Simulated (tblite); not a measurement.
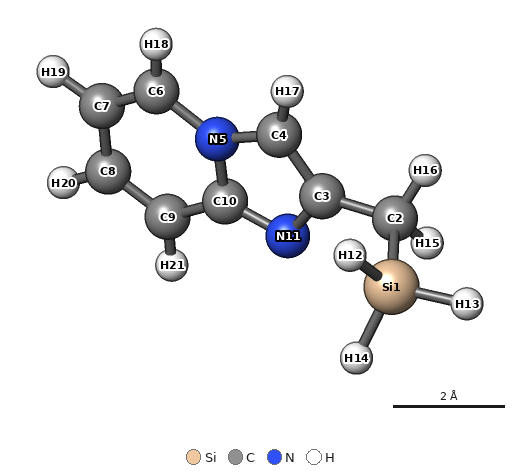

The starting structure (ball-and-stick view, seen at a tilt; atoms are numbered from 1 in the order of the input).

**Run report: C$_{8}$H$_{10}$N$_{2}$Si, geometry relaxation**

The run: geometry relaxation of C$_{8}$H$_{10}$N$_{2}$Si. Method and program: GFN2-xTB geometry optimisation, gas phase (tblite 0.8.0).

It belongs to a series of runs on one base structure; here: constitutional isomer.

### Input
```
{"job": {"kind": "relax", "xc": "GFN2-xTB", "basis": "xTB"}, "charge": 0, "multiplicity": 1}
Si     3.596400     0.344100     0.667500
C      2.510400    -0.749500    -0.389300
C      1.069400    -0.453000    -0.315400
C      0.302700     0.359800    -1.158900
N     -0.981300     0.276800    -0.665200
C     -2.143300     0.897400    -1.138600
C     -3.299200     0.675600    -0.502100
C     -3.302500    -0.209000     0.661200
C     -2.177600    -0.812300     1.098700
C     -0.953600    -0.574300     0.430300
N      0.264300    -1.025600     0.647700
H      3.451700     1.766600     0.252600
H      5.011900    -0.022000     0.494400
H      3.287500     0.240500     2.117000
H      2.666800    -1.787600    -0.073700
H      2.847600    -0.687900    -1.409500
H      0.561000     0.952200    -2.010300
H     -2.051000     1.537100    -2.000700
H     -4.230700     1.133000    -0.811900
H     -4.251400    -0.382200     1.165000
H     -2.187800    -1.462900     1.961300
```

The first line tells a small driver script what to run in tblite; the rest is the geometry in Å.

Hardware: 1 CPU thread, shared host.

Launched with:
```bash
OMP_NUM_THREADS=1 python <driver script> task.json out
```

### What the program printed
```
step      E/eV     max force
  0    -811.16985    1.966
  1    -811.30999    0.812
  2    -811.33464    0.373
  3    -811.34456    0.220
  4    -811.34977    0.160
  5    -811.35199    0.118
  6    -811.35409    0.122
  7    -811.35597    0.124
  8    -811.35780    0.115
  9    -811.35915    0.071
 10    -811.36017    0.077
 11    -811.36099    0.065
 12    -811.36168    0.079
 13    -811.36224    0.056
 14    -811.36269    0.055
 15    -811.36313    0.041
 16    -811.36357    0.051
 17    -811.36402    0.047
 18    -811.36449    0.071
 19    -811.36495    0.066
 20    -811.36535    0.043
 21    -811.36570    0.049
 22    -811.36607    0.063
 23    -811.36651    0.083
 24    -811.36697    0.068
 25    -811.36736    0.039
 26    -811.36768    0.045
 27    -811.36801    0.057
 28    -811.36836    0.062
 29    -811.36869    0.041
 30    -811.36894    0.031
 31    -811.36913    0.028
 32    -811.36931    0.033
 33    -811.36949    0.042
 34    -811.36967    0.045
 35    -811.36985    0.035
 36    -811.37001    0.029
 37    -811.37016    0.031
 38    -811.37029    0.028
 39    -811.37044    0.032
 40    -811.37065    0.033
 41    -811.37093    0.046
 42    -811.37124    0.045
 43    -811.37150    0.040
 44    -811.37173    0.041
 45    -811.37198    0.042
 46    -811.37228    0.048
 47    -811.37262    0.049
 48    -811.37294    0.037
 49    -811.37320    0.035
 50    -811.37338    0.027
 51    -811.37349    0.021
 52    -811.37355    0.017
 53    -811.37359    0.013
 54    -811.37363    0.015
 55    -811.37366    0.012
 56    -811.37369    0.008
```

### Trajectory as extended XYZ (Å, eV, eV/Å), 5 of the 57 frames kept, from step=0 to step=56
```
21
Properties=species:S:1:pos:R:3:forces:R:3 step=0 energy=-811.16985
Si    3.5964    0.3441    0.6675    0.4780   0.9490   0.9400
C     2.5104   -0.7495   -0.3893   -0.2130  -0.7800   0.0020
C     1.0694   -0.4530   -0.3154   -1.2870   0.1090  -0.0030
C     0.3027    0.3598   -1.1589   -0.1330  -0.8020   1.2230
N    -0.9813    0.2768   -0.6652   -0.5280   1.0000  -1.2000
C    -2.1433    0.8974   -1.1386    1.6100  -0.5730   0.3200
C    -3.2992    0.6756   -0.5021   -0.6030  -1.0220   1.5670
C    -3.3025   -0.2090    0.6612   -0.8240   0.9090  -1.0360
C    -2.1776   -0.8123    1.0987    0.5210  -0.1700   0.1560
C    -0.9536   -0.5743    0.4303   -0.1390   0.0900  -0.1030
N     0.2643   -1.0256    0.6477    0.5700   0.5170  -0.6490
H     3.4517    1.7666    0.2526   -0.0220  -0.3510   0.0650
H     5.0119   -0.0220    0.4944   -0.1330  -0.0500  -0.0770
H     3.2875    0.2405    2.1170   -0.0100  -0.0070  -0.4370
H     2.6668   -1.7876   -0.0737   -0.0970   0.0940   0.0210
H     2.8476   -0.6879   -1.4095    0.0590   0.0900  -0.5380
H     0.5610    0.9522   -2.0103    0.0150  -0.0070   0.0160
H    -2.0510    1.5371   -2.0007    0.1610  -0.0170  -0.0310
H    -4.2307    1.1330   -0.8119    0.2330  -0.0820   0.0090
H    -4.2514   -0.3822    1.1650    0.2530   0.0770  -0.1500
H    -2.1878   -1.4629    1.9613    0.0900   0.0250  -0.0950
21
Properties=species:S:1:pos:R:3:forces:R:3 step=14 energy=-811.36269
Si    3.5828    0.3731    0.6911   -0.0250  -0.0010   0.0030
C     2.4960   -0.7634   -0.3923   -0.0450  -0.0140  -0.0290
C     1.0506   -0.4589   -0.3097   -0.0040  -0.0130   0.0160
C     0.3061    0.3552   -1.1409    0.0190   0.0080  -0.0140
N    -0.9736    0.3030   -0.6870    0.0320   0.0090  -0.0050
C    -2.1114    0.8879   -1.1223    0.0100   0.0010   0.0090
C    -3.2817    0.6496   -0.4675    0.0200  -0.0030   0.0000
C    -3.3069   -0.2041    0.6544   -0.0140  -0.0040   0.0000
C    -2.1586   -0.8020    1.0968    0.0090   0.0220  -0.0160
C    -0.9579   -0.5500    0.4216    0.0220   0.0090   0.0160
N     0.2625   -1.0008    0.6455    0.0140  -0.0200   0.0210
H     3.4219    1.7633    0.2565   -0.0300   0.0100  -0.0030
H     4.9722   -0.0361    0.4703    0.0220   0.0010   0.0060
H     3.2376    0.2398    2.1024   -0.0340   0.0010   0.0010
H     2.6436   -1.7938   -0.0696    0.0180   0.0020  -0.0160
H     2.8126   -0.6799   -1.4325    0.0360  -0.0210  -0.0060
H     0.5960    0.9329   -1.9948   -0.0140   0.0090  -0.0030
H    -2.0342    1.5286   -1.9878    0.0010   0.0140  -0.0120
H    -4.1880    1.1179   -0.8162   -0.0040  -0.0170   0.0230
H    -4.2451   -0.3799    1.1563   -0.0020  -0.0140   0.0150
H    -2.1333   -1.4653    1.9456   -0.0310   0.0230  -0.0060
21
Properties=species:S:1:pos:R:3:forces:R:3 step=28 energy=-811.36836
Si    3.5432    0.3711    0.6876   -0.0030  -0.0220  -0.0170
C     2.5000   -0.7881   -0.4178    0.0580   0.0090   0.0210
C     1.0586   -0.4752   -0.3264    0.0310  -0.0080   0.0040
C     0.3174    0.3554   -1.1446    0.0120  -0.0300   0.0150
N    -0.9562    0.3172   -0.6735   -0.0020   0.0050  -0.0080
C    -2.0947    0.9006   -1.1083    0.0000   0.0040  -0.0160
C    -3.2670    0.6536   -0.4610   -0.0020  -0.0120   0.0030
C    -3.2919   -0.2002    0.6604   -0.0090   0.0070  -0.0090
C    -2.1399   -0.7848    1.1109   -0.0080  -0.0110   0.0010
C    -0.9381   -0.5359    0.4362   -0.0110   0.0000  -0.0240
N     0.2791   -1.0040    0.6434   -0.0140   0.0100  -0.0270
H     3.3457    1.7560    0.2498   -0.0020   0.0050  -0.0100
H     4.9492   -0.0049    0.5018   -0.0250   0.0210   0.0210
H     3.1468    0.2324    2.0849   -0.0010  -0.0080   0.0040
H     2.6567   -1.8159   -0.0905   -0.0180   0.0130  -0.0120
H     2.8305   -0.7057   -1.4540   -0.0220   0.0030   0.0110
H     0.6033    0.9351   -1.9990   -0.0150  -0.0170   0.0100
H    -2.0189    1.5395   -1.9755    0.0050   0.0150  -0.0060
H    -4.1768    1.1088   -0.8176    0.0020   0.0030   0.0230
H    -4.2330   -0.3922    1.1518    0.0170   0.0080   0.0230
H    -2.1229   -1.4457    1.9616    0.0080   0.0080  -0.0050
21
Properties=species:S:1:pos:R:3:forces:R:3 step=42 energy=-811.37124
Si    3.5103    0.3731    0.6949    0.0060   0.0390   0.0220
C     2.5088   -0.7980   -0.4293   -0.0060  -0.0170  -0.0100
C     1.0650   -0.4944   -0.3450   -0.0080   0.0030   0.0130
C     0.3243    0.3371   -1.1615   -0.0150  -0.0020  -0.0090
N    -0.9498    0.3037   -0.6897   -0.0050   0.0010   0.0150
C    -2.0875    0.9007   -1.1090    0.0000   0.0180  -0.0020
C    -3.2558    0.6627   -0.4497    0.0080   0.0000  -0.0070
C    -3.2780   -0.1907    0.6715    0.0060   0.0070   0.0130
C    -2.1274   -0.7871    1.1088    0.0050   0.0060  -0.0010
C    -0.9315   -0.5496    0.4195    0.0050  -0.0140   0.0070
N     0.2845   -1.0207    0.6246   -0.0030  -0.0330   0.0090
H     3.2876    1.7481    0.2376    0.0010   0.0190   0.0090
H     4.9319    0.0455    0.5593   -0.0030  -0.0140  -0.0050
H     3.0786    0.2247    2.0806   -0.0040   0.0030   0.0080
H     2.6677   -1.8255   -0.1087    0.0090  -0.0370   0.0150
H     2.8421   -0.7080   -1.4624    0.0130   0.0150  -0.0240
H     0.6152    0.9151   -2.0145   -0.0270   0.0060  -0.0170
H    -2.0121    1.5548   -1.9645   -0.0030  -0.0060  -0.0290
H    -4.1659    1.1291   -0.7910    0.0140   0.0130   0.0070
H    -4.2117   -0.3644    1.1827   -0.0040  -0.0030   0.0020
H    -2.1051   -1.4393    1.9659    0.0100  -0.0040  -0.0150
21
Properties=species:S:1:pos:R:3:forces:R:3 step=56 energy=-811.37369
Si    3.4715    0.3865    0.7090    0.0000   0.0040   0.0030
C     2.5170   -0.8042   -0.4402   -0.0040   0.0030  -0.0020
C     1.0679   -0.5214   -0.3713    0.0020  -0.0050  -0.0040
C     0.3245    0.3107   -1.1859    0.0060  -0.0010   0.0010
N    -0.9459    0.2838   -0.7048    0.0040  -0.0040  -0.0060
C    -2.0792    0.8984   -1.1104    0.0020  -0.0020   0.0000
C    -3.2392    0.6857   -0.4285   -0.0010   0.0020  -0.0020
C    -3.2598   -0.1691    0.6919    0.0000  -0.0030  -0.0010
C    -2.1155   -0.7941    1.1050    0.0040   0.0000   0.0020
C    -0.9253   -0.5726    0.4018    0.0030   0.0030  -0.0020
N     0.2892   -1.0511    0.5984    0.0040   0.0050   0.0030
H     3.2400    1.7603    0.2509    0.0000   0.0050   0.0010
H     4.8986    0.0736    0.6026    0.0070  -0.0040   0.0000
H     3.0114    0.2345    2.0853   -0.0040  -0.0040   0.0010
H     2.6928   -1.8306   -0.1211   -0.0050   0.0050  -0.0030
H     2.8662   -0.6984   -1.4673   -0.0030  -0.0010  -0.0010
H     0.6066    0.8879   -2.0430   -0.0050  -0.0040   0.0050
H    -2.0074    1.5421   -1.9748    0.0010  -0.0010   0.0020
H    -4.1436    1.1750   -0.7509   -0.0060   0.0040  -0.0020
H    -4.1880   -0.3255    1.2185   -0.0020   0.0010   0.0010
H    -2.0908   -1.4547    1.9550   -0.0030  -0.0040   0.0060
```

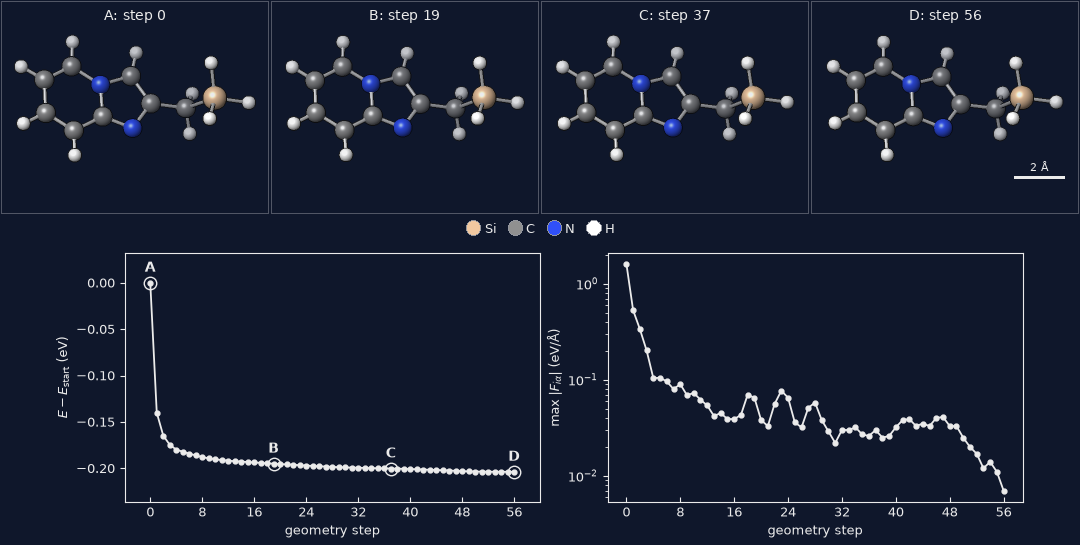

Frames of the relaxation (ball-and-stick view, seen at a tilt) above the curves, on which the letters mark them (steps are counted from 0).

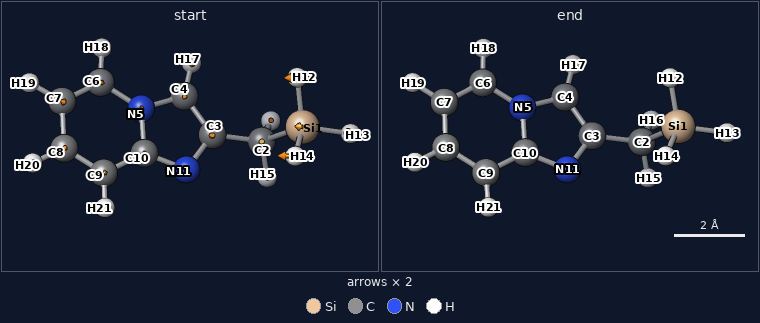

Before (left) and after (right) the relaxation, at one scale (ball-and-stick view, seen at a tilt). The orange arrows give the displacements, magnified 2 times. After 56 geometry steps the energy has fallen by 0.204 eV. The largest force component goes from 1.6 to 0.007 eV/Å. H14 moves most after the best rigid fit: 0.28 Å. Largest moves by element: H 0.28 Å, Si 0.14 Å, C 0.10 Å, N 0.06 Å. Among the contacts that change: C7–C8 1.461 → 1.409 Å, N5–C6 1.400 → 1.352 Å, Si1–C2 1.869 → 1.910 Å, C3–N11 1.380 → 1.352 Å. Among the angles that change: Si1–C2–C3 115.0° → 110.0°, H13–Si1–H14 107.3° → 110.7°, C4–N5–C6 128.7° → 132.0°. (Atoms are counted from 1 in the order of the input.)

### Key numbers

```json
{"quantity": "outcome", "value": "converged"}
{"quantity": "total energy", "value": "−811.3737 eV"}
{"quantity": "peak memory", "value": "0.18 GiB"}
```

Timing: a run of the GFN2-xTB geometry optimisation behind this (21 atoms in its input) needed 0.48 s on one thread of Arm Neoverse V2. The machine was shared, so the time is rough.
